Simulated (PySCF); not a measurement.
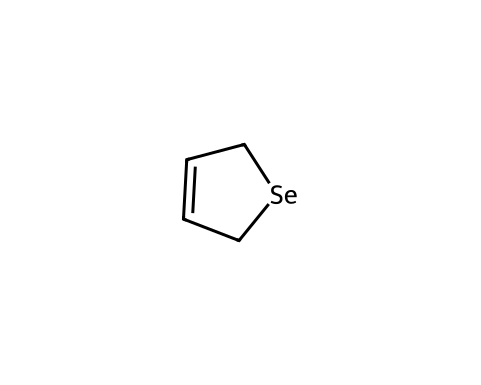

A structural formula.

**Give its SMILES.**

C1=CC[Se]C1

**What is the molecular formula?**

C4H6Se.

**An optimisation with PBE0-D3(BJ)/def2-SVP gave a structure of which point group?**

C2v.

More results for the same structure follow; atom numbers are the same in all pictures, views and colours differ. The computed structure is the end point of a PBE0-D3(BJ)/def2-SVP optimisation. No frequency run is at hand to confirm it as a minimum.

Shape

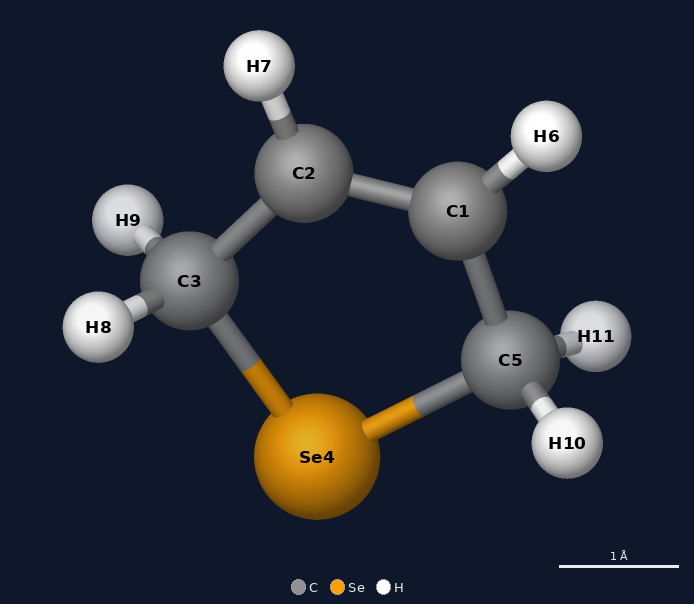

No frequency run is at hand to confirm it as a minimum.

**How are the neighbours of atom 4 arranged?**

Se4 has 2 neighbours (C3 at 1.96, C5 at 1.96 Å); the arrangement is bent.

**What is the geometry at C1?**

C1 has 3 neighbours (C2 at 1.33, C5 at 1.49, H6 at 1.09 Å); the arrangement is trigonal planar.

**Describe the coordination of atom 3.**

C3 has 4 neighbours (C2 at 1.49, Se4 at 1.96, H8 at 1.10, H9 at 1.10 Å); the arrangement is tetrahedral.

**What is the dihedral angle C5–C1–C2–C3?**

0° in size, that is syn (eclipsed).

Levels of theory compared

No frequency run is at hand to confirm it as a minimum. Program: PySCF 2.14.0.

Tabulate dipole (D), HOMO–LUMO gap (eV) at these levels: BHandHLYP/aug-pcX-1 (pcseg-1 on H) (def2-SVPD on Se); CAM-B3LYP/def2-SVPD; CAM-B3LYP/def2-SVPD in benzene (IEF-PCM); CAM-B3LYP/def2-SVPD in dimethylsulfoxide (IEF-PCM); PBE0/pcSseg-1 in benzene (IEF-PCM); PBE0/pcSseg-1 in dimethylsulfoxide (IEF-PCM).

```
                                               level  dipole (D)  HOMO–LUMO gap (eV)
BHandHLYP/aug-pcX-1 (pcseg-1 on H) (def2-SVPD on Se)        1.70                7.57
                                 CAM-B3LYP/def2-SVPD        1.67                8.13
            CAM-B3LYP/def2-SVPD in benzene (IEF-PCM)        1.95                8.20
  CAM-B3LYP/def2-SVPD in dimethylsulfoxide (IEF-PCM)        2.32                8.28
                  PBE0/pcSseg-1 in benzene (IEF-PCM)        1.93                6.34
        PBE0/pcSseg-1 in dimethylsulfoxide (IEF-PCM)        2.26                6.50
```

Ring current

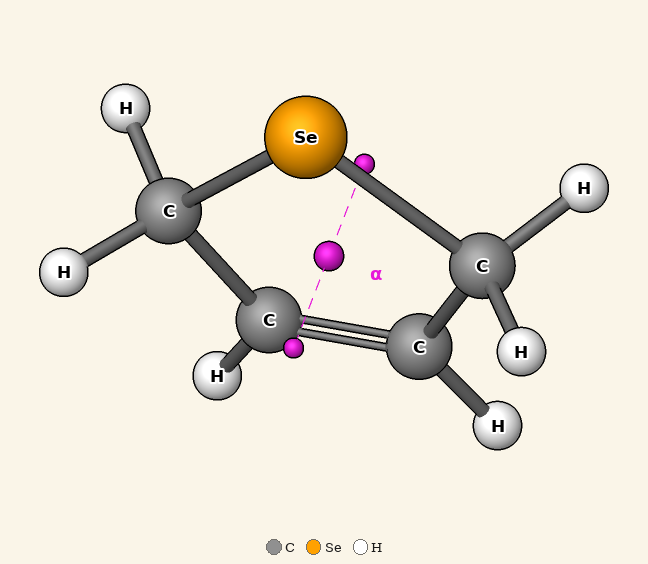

The small points mark where nucleus-independent chemical shifts (NICS) were computed: at the centre of each lettered ring and 1 Å above and below it. No frequency run is at hand to confirm it as a minimum. Properties computed with GIAO PBE0/pcSseg-1 NMR shielding, non-relativistic, IEF-PCM dimethylsulfoxide (PySCF 2.14.0).

Give NICS(0), NICS(1) and the out-of-plane component NICS(1)zz for each ring (means of the two sides).

```csv
ring,members,NICS(0),NICS(1),NICS(1)zz
α,C4Se,−6.2,−3.7,−3.7
```

Values in ppm.

**What do the values say about the ring currents?**

Ring α: weak, as in a non-aromatic ring. NICS is one index among several.

Charges

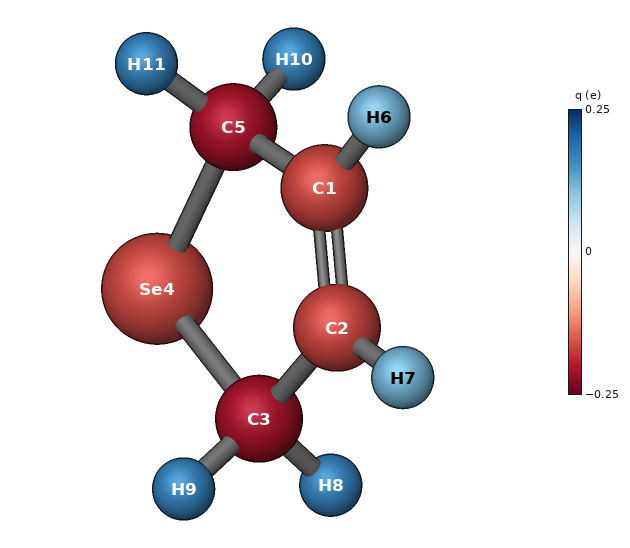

Atoms are coloured by their Mulliken charges. No frequency run is at hand to confirm it as a minimum. Properties computed with PBE0/pcSseg-1 in benzene (IEF-PCM) (PySCF 2.14.0).

**Which atom carries the highest charge (most positive or least negative)?**

H8, H9, H10, H11 (0.17 e).

**And the lowest?**

C3, C5 (−0.21 e).

Give the Mulliken charges atom by atom.

```tsv
atom	value (e)
C1	−0.17
C2	−0.17
C3	−0.21
Se4	−0.17
C5	−0.21
H6	0.12
H7	0.12
H8	0.17
H9	0.17
H10	0.17
H11	0.17
```

Mulliken values depend strongly on the basis set and can even reverse the polarity of a bond.

Time and hardware: 7 timed runs behind this (inputs of 11 atoms) took 11 to 45 s of wall time each (median 17 s), on one thread of Intel Xeon Platinum 8488C. Among them: PBE0/pcSseg-1 NMR shielding (2 runs), 11 to 13 s each; TDDFT CAM-B3LYP/def2-SVPD (3 runs), 17 to 24 s each; PBE0-D3(BJ)/def2-SVP geometry optimisation, 45 s. Each time covers all that its run computed. The hosts were shared with other jobs, which can slow a run.
